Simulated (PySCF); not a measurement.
## Excited-state calculation of BCl3

- system: BCl3 (boron trichloride), SMILES ClB(Cl)Cl
- method: TDA HF/6-31G, vertical, gas phase, core orbitals frozen in the response (PySCF 2.14.0)

The geometry comes from this level: GFN2-xTB. It belongs to a series of runs on one base structure; here: HF/6-31G; 3 states, TDA; damp 0.1.

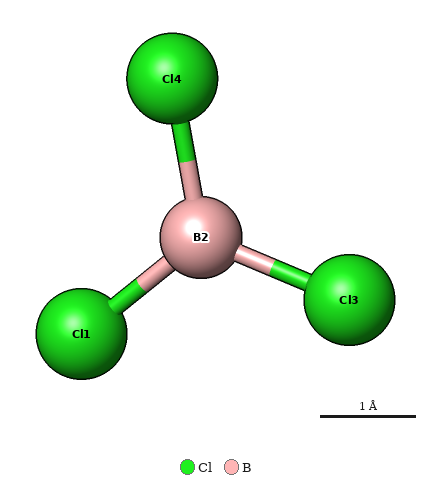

*The input geometry (ball-and-stick view, seen at a tilt; atoms are numbered from 1 in the order of the input).*

Bond lengths as drawn: B–Cl 1.72 Å.

## Input
```
{"job": {"kind": "uv", "xc": "HF", "basis": "6-31G", "nstates": 3, "ntriplets": 5, "tda": true, "scf": {"damp": 0.1}}, "charge": 0, "multiplicity": 1}
Cl    -0.860156    -1.490724    -0.005648
B      0.002637     0.000938    -0.005675
Cl    -0.858110     1.494534    -0.001225
Cl     1.725863     0.000025    -0.010306
```

The first line tells a small driver script what to run in PySCF; the rest is the geometry in Å.

Command:
```bash
OMP_NUM_THREADS=1 python <driver script> task.json out
```

## Output
```
damping 0.10 in the first 6 cycles
final grid: 46448 points
cycle   1  E = -1403.0713869435  dE =  8.938e-01  |g| = 4.712e-01  |ddm| = 2.236e+00
cycle   2  E = -1403.1518154581  dE = -8.043e-02  |g| = 1.495e-01  |ddm| = 1.165e+00
cycle   3  E = -1403.1588725552  dE = -7.057e-03  |g| = 4.796e-02  |ddm| = 3.981e-01
cycle   4  E = -1403.1596288871  dE = -7.563e-04  |g| = 1.494e-02  |ddm| = 1.019e-01
cycle   5  E = -1403.1597098251  dE = -8.094e-05  |g| = 5.023e-03  |ddm| = 4.390e-02
cycle   6  E = -1403.1597190086  dE = -9.183e-06  |g| = 2.002e-03  |ddm| = 1.157e-02
cycle   7  E = -1403.1597204747  dE = -1.466e-06  |g| = 9.274e-04  |ddm| = 6.683e-03
cycle   8  E = -1403.1597207627  dE = -2.880e-07  |g| = 1.856e-04  |ddm| = 1.516e-03
cycle   9  E = -1403.1597207968  dE = -3.416e-08  |g| = 2.508e-05  |ddm| = 9.671e-04
cycle  10  E = -1403.1597207975  dE = -6.194e-10  |g| = 1.114e-06  |ddm| = 8.333e-05
converged SCF energy = -1403.1597207975

Static polarisability (au): isotropic 32.614, principal 14.278 41.779 41.785

Singlet excitations
state   eV       nm        f      main configurations
  1   7.7446    160.1   0.00000   H->L 1.00
  2   8.3228    149.0   0.00000   H-3->L 0.98
  3   8.3245    148.9   0.00000   H-4->L 0.98

Triplet excitations (Tamm-Dancoff, eV): 7.5813 7.8556 7.8560 8.0832 8.0851
```

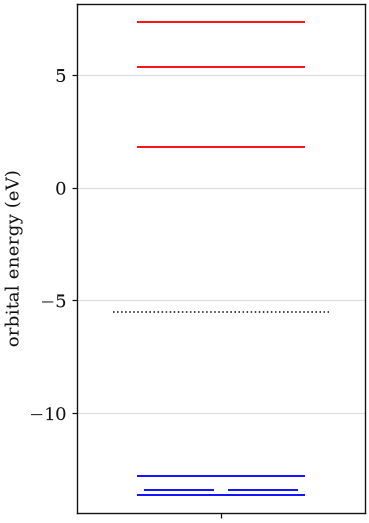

*Orbital energies near the frontier; the dotted line parts filled from empty levels, and levels within 0.02 eV of each other stand side by side.*

Highest filled −12.80 eV, lowest empty 1.79 eV, 14.59 eV apart.

## Key numbers

```json
{"quantity": "outcome", "value": "converged"}
{"quantity": "total energy", "value": "−1403.159721 hartree"}
{"quantity": "HOMO", "value": "−12.80 eV"}
{"quantity": "LUMO", "value": "1.79 eV"}
{"quantity": "dipole moment", "value": "0.00 D"}
{"quantity": "mean polarisability", "value": "32.61 a.u."}
{"quantity": "lowest singlet excitation", "value": "7.74 eV"}
{"quantity": "hardware", "value": "1 CPU thread, shared host"}
{"quantity": "peak memory", "value": "0.4 GiB"}
```

## Remarks

Settings chosen away from the usual ones: HF/6-31G; 3 states, TDA; damp 0.1.

Timing: the PySCF run behind this (4 atoms in its input) took 0.3 s (wall time) on one thread of Arm Neoverse V2. The machine was shared, so the time is rough.
